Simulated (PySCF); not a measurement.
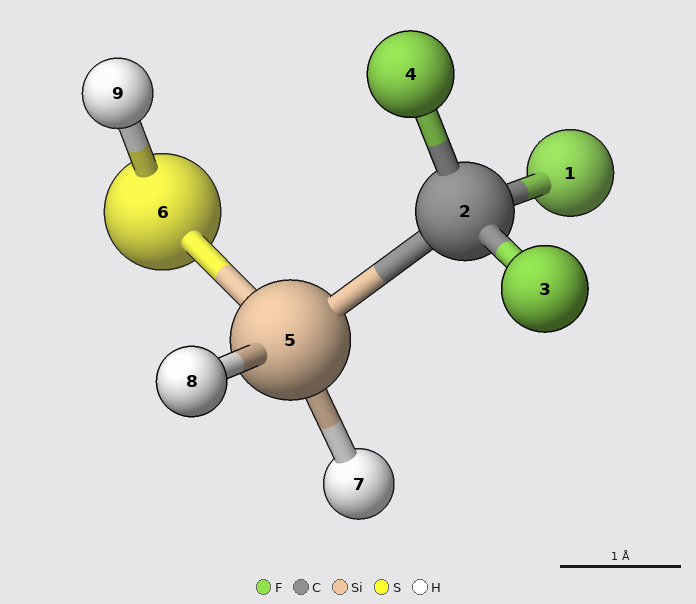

The atoms are numbered. The computed structure is the end point of a PBE0-D3(BJ)/def2-SVP optimisation. No frequency run is at hand to confirm it as a minimum.

What are the angles F1–C2–F3, F1–C2–F4, F1–C2–Si5, F3–C2–F4, F3–C2–Si5, F4–C2–Si5, C2–Si5–S6, C2–Si5–H7, C2–Si5–H8, S6–Si5–H7, S6–Si5–H8, Si5–S6–H9?

```tsv
angle	degrees
F1–C2–F3	107.5
F1–C2–F4	107.4
F1–C2–Si5	112.8
F3–C2–F4	107.2
F3–C2–Si5	110.9
F4–C2–Si5	110.9
C2–Si5–S6	110.0
C2–Si5–H7	108.2
C2–Si5–H8	105.9
S6–Si5–H7	107.0
S6–Si5–H8	113.6
Si5–S6–H9	94.2
```

Timing: the PBE0-D3(BJ)/def2-SVP geometry optimisation behind this (9 atoms in its input) took 62 s of wall time on one thread of Arm Neoverse V2, with a peak memory of 0.44 GiB. The host was shared with other jobs, which can slow a run.
